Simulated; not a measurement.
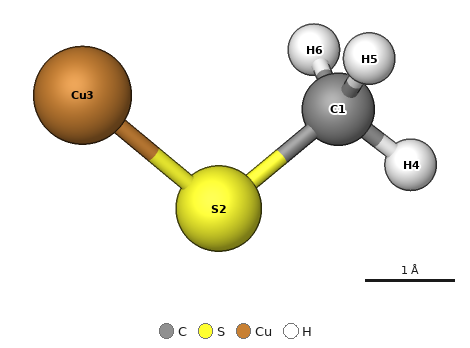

Fig. 1: The structure (ball-and-stick view, seen at a tilt; atoms are numbered from 1 in the order of the input). Sticks mark near contacts. Bond lengths as drawn: Cu–S 2.12 Å, C–H 1.09 Å and C–S 1.82 Å.

# Single-point calculation of CH₃CuS

- system: CH₃CuS
- method: B3LYP/6-31G*, RKS

The geometry comes from this level: PBE0-D4/def2-TZVP.

Input file:
```yaml
basis:
  gaussian: {orbitals: "6-31G*"}
crystal:
  periodic: [false, false, false]
  atoms:
    - {symbol: C, position_ang: [-0.361000, 0.349400, -0.319400]}
    - {symbol: S, position_ang: [0.131700, -1.355400, 0.081400]}
    - {symbol: Cu, position_ang: [1.727000, -1.126700, 1.456800]}
    - {symbol: H, position_ang: [-1.184100, 0.271400, -1.032500]}
    - {symbol: H, position_ang: [0.446800, 0.908800, -0.789900]}
    - {symbol: H, position_ang: [-0.718300, 0.888500, 0.557300]}
total_charge: 0
hamiltonian: {xc: {name: B3LYP}}
accuracy: high
output: {orbitals: {seedname: orbitals}}
```

Run on 1 thread of Arm Neoverse V2, 24 GiB of memory available, shared host.

Launched with:
```bash
dft run molecule.yaml --threads 1 --pin off --max-ram 2610MiB --events-out events.jsonl --progress --plain --runs-dir runs
```

The program's output:
```
Functional definition: B3LYP
  name "B3LYP"
  parameter a0 = 0.2
  parameter ax = 0.72
  parameter ac = 0.81
  exchange = (1 - a0 - ax)*slater_x + ax*b88_x + a0*exact_x
  correlation = (1 - ac)*vwn_rpa_c + ac*lyp_c
1532 factors; integrals over basis functions are off by at most 3.7e-9 eV
mean field evaluation 1: about -56548.6307 eV, gradient 5.9e1 eV
mean field evaluation 2: about -56138.2145 eV, gradient 4.6e2 eV
mean field evaluation 4: about -56552.7971 eV, gradient 2.8e1 eV
mean field evaluation 8: about -56554.3152 eV, gradient 1.1e0 eV
mean field evaluation 16: about -56554.4287 eV, gradient 3.1e-4 eV
mean field -56554.42872543 eV, -2078.3369216909 hartree, gradient 2.2e-8 eV, S^2 0.000000; 0 other end points of the search recorded, 0 dependent functions left out
reference -56554.42875856 eV, -2078.3369229084 hartree; 27, 27 occupied and 49, 49 virtual orbitals, 1532 factors
Total energy: -56554.42875856 eV, -2078.3369229084 hartree
```

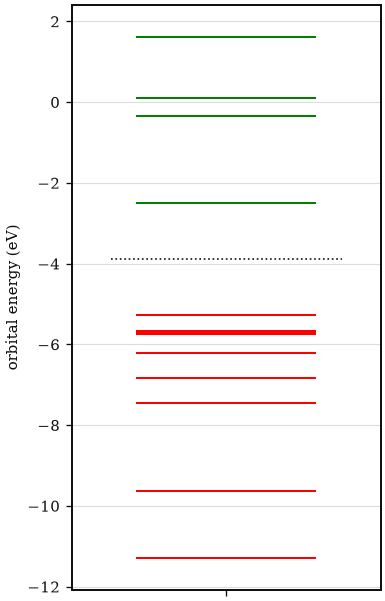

Fig. 2: Orbital energies near the frontier; the dotted line parts filled from empty levels, and levels within 0.02 eV of each other stand side by side. Highest filled −5.28 eV, lowest empty −2.50 eV, 2.78 eV apart.

Results in brief:

- outcome: converged
- total energy: −2078.336923 hartree
- basis functions: 76
- SCF solution under orbital rotations: stable
- HOMO: −5.28 eV
- LUMO: −2.50 eV
- wall time: 9.6 s
- peak memory: 0.24 GiB
